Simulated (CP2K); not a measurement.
**C3H6BF (SMILES CC1BC1F), step by step**

Wanted: a geometry optimisation (GFN0-xTB), then a geometry optimisation, then a band of images between two shapes (GFN0-xTB) of C3H6BF. 

The results are computed with CP2K 2026.2.

4 further runs of the same task are left out: 4 set aside as unsound or not needed.

## (1) Starting point

C3H6BF has 11 atoms, charge 0, and is taken as a singlet. As SMILES, `CC1BC1F`. The coordinates come from a GFN2-xTB relaxation. The run starts from this shape.

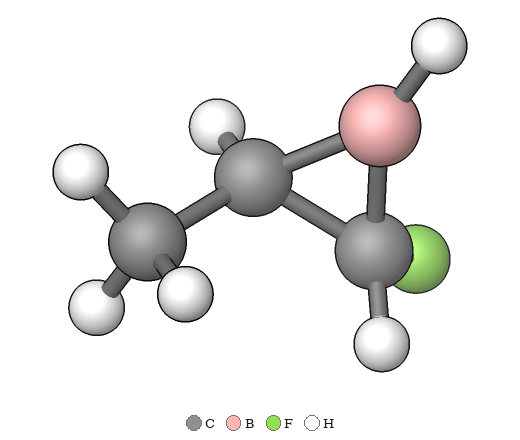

Viewed from a chosen angle; carbon grey, boron pink, fluorine green, hydrogen white.

## (2) A structure relaxation at GFN0-xTB (run 1)

Input file molecule.xyz:

```xyz
11

C     -1.242060     0.130430     0.699760
C     -0.015900     0.463080    -0.128710
B      1.470530     0.269490     0.228120
C      0.759130    -0.669680    -0.775600
F      0.992410    -0.605440    -2.137750
H     -1.513050     0.975880     1.329520
H     -1.046610    -0.726130     1.341190
H     -2.089060    -0.105120     0.057360
H     -0.203790     1.305040    -0.794100
H      2.445950     0.643510     0.713830
H      0.442460    -1.681060    -0.533610
```

Input file molecule.inp:

```
&GLOBAL
    PROJECT molecule
    RUN_TYPE GEO_OPT
    PRINT_LEVEL LOW
&END GLOBAL

&FORCE_EVAL
    METHOD QUICKSTEP
    &DFT
        &QS
            METHOD XTB
            EPS_DEFAULT 1.0E-10
            &XTB
                GFN_TYPE 0
                CHECK_ATOMIC_CHARGES F
            &END XTB
        &END QS
        &POISSON
            PERIODIC NONE
            POISSON_SOLVER ANALYTIC
        &END POISSON
        &SCF
            SCF_GUESS ATOMIC
            EPS_SCF 1.0E-06
            MAX_SCF 150
            ADDED_MOS 2
            &DIAGONALIZATION
                ALGORITHM STANDARD
            &END DIAGONALIZATION
            &MIXING
                METHOD DIRECT_P_MIXING
                ALPHA 0.4
            &END MIXING
            &SMEAR ON
                METHOD FERMI_DIRAC
                ELECTRONIC_TEMPERATURE [K] 300
            &END SMEAR
        &END SCF
        &PRINT
            &MOMENTS
                PERIODIC F
                REFERENCE COM
                MAX_MOMENT 1
            &END MOMENTS
            &MULLIKEN OFF
            &END MULLIKEN
            &HIRSHFELD OFF
            &END HIRSHFELD
        &END PRINT
    &END DFT
    &SUBSYS
        &CELL
            ABC 12.5 11 11.5
            PERIODIC NONE
        &END CELL
        &TOPOLOGY
            COORD_FILE_NAME molecule.xyz
            COORD_FILE_FORMAT XYZ
            &CENTER_COORDINATES
            &END CENTER_COORDINATES
        &END TOPOLOGY
    &END SUBSYS
&END FORCE_EVAL

&MOTION
    &GEO_OPT
        OPTIMIZER BFGS
        MAX_ITER 100
        MAX_FORCE 4.5E-04
        RMS_FORCE 3.0E-04
    &END GEO_OPT
    &PRINT
        &TRAJECTORY
            &EACH
                GEO_OPT 1
            &END EACH
        &END TRAJECTORY
        &FORCES ON
            &EACH
                GEO_OPT 1
            &END EACH
        &END FORCES
        &RESTART OFF
        &END RESTART
        &RESTART_HISTORY OFF
        &END RESTART_HISTORY
    &END PRINT
&END MOTION
```

Started as:

```
$ OMP_NUM_THREADS=1 cp2k.psmp -i molecule.inp -o molecule.out
```

Log, cut to the lines that bear on the results:

```text
CP2K| version string:                                       CP2K version 2026.2
[...]
 GLOBAL| Method name                                                        CP2K
[...]
 GLOBAL| Run type                                                        GEO_OPT
[...]
                             - Atoms:                                         11
[...]
                             - Spherical basis functions:                     32
[...]
 Number of electrons:                                                         28
[...]
 ENERGY| Total FORCE_EVAL ( QS ) energy [hartree]            -14.797872099135748
[...]
 OPT| Step number                                                              0
[...]
 OPT| Total energy [hartree]                                      -14.7978720991
[...]
 OPT| Step number                                                             15
[...]
 OPT| Total energy [hartree]                                      -14.7987751752
[...]
 OPT| Step number                                                             16
[...]
 OPT| Total energy [hartree]                                      -14.7987756380
[...]
 ***                    GEOMETRY OPTIMIZATION COMPLETED                      ***
[...]
  Fermi energy:                                                -0.29238839865285
[...]
 TB_DIPOLE| Moment [Debye]          1.75562278       0.55004919       3.14984086
 TB_DIPOLE| Derivative [a.u.]       0.00000000       0.00000000       0.00000000
 ENERGY| Total FORCE_EVAL ( QS ) energy [hartree]            -14.798775638031660
[...]
```

It took 0.64 s on 1 thread of Arm Neoverse N1, shared host; peak memory 0.14 GiB.

Steps, from the record of the run:

| step | energy from the first frame kept (eV) | largest force (eV/Å) |
| --- | --- | --- |
| 1 | 0.0000 | 0.3111 |
| 2 | -0.0041 | 0.0911 |
| 3 | -0.0049 | 0.0429 |
| 4 | -0.0056 | 0.0660 |
| 5 | -0.0063 | 0.0823 |
| 6 | -0.0069 | 0.0715 |
| 7 | -0.0075 | 0.0369 |
| 8 | -0.0079 | 0.0488 |
| 9 | -0.0082 | 0.0471 |
| 10 | -0.0083 | 0.0312 |
| 11 | -0.0084 | 0.0135 |
| 12 | -0.0085 | 0.0240 |
| 13 | -0.0086 | 0.0332 |
| 14 | -0.0087 | 0.0266 |
| 15 | -0.0087 | 0.0098 |
| 16 | -0.0087 | 0.0045 |
| 17 | -0.0087 | 0.0045 |

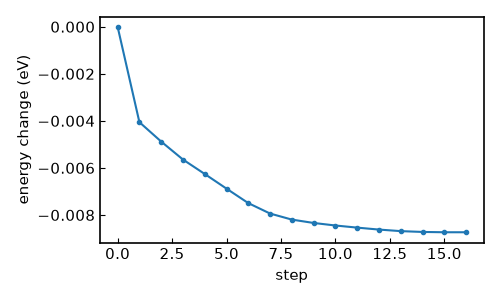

Energy along the run.

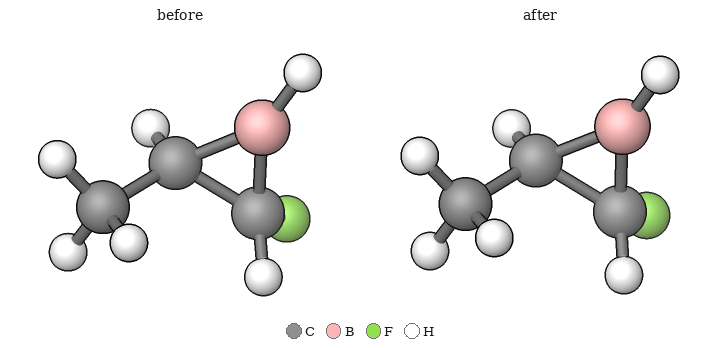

Before and after, at one scale.

After the run. Bond lengths: C1–C2 1.514 Å, C2–B3 1.542 Å, C2–C4 1.537 Å, B3–C4 1.536 Å, C4–F5 1.369 Å, C1–H6 1.092 Å, C1–H7 1.091 Å, C1–H8 1.093 Å, C2–H9 1.083 Å, B3–H10 1.148 Å, C4–H11 1.082 Å. Some angles: C1–C2–B3 125.3°, C1–C2–C4 117.4°, B3–C2–C4 59.8°, C2–B3–C4 59.9°, C2–C4–B3 60.3°, C2–C4–F5 114.9°, B3–C4–F5 121.4°, C1–C2–H9 113.2°, B3–C2–H9 116.3°, C4–C2–H9 113.8°.

[end of part 1 of 3]
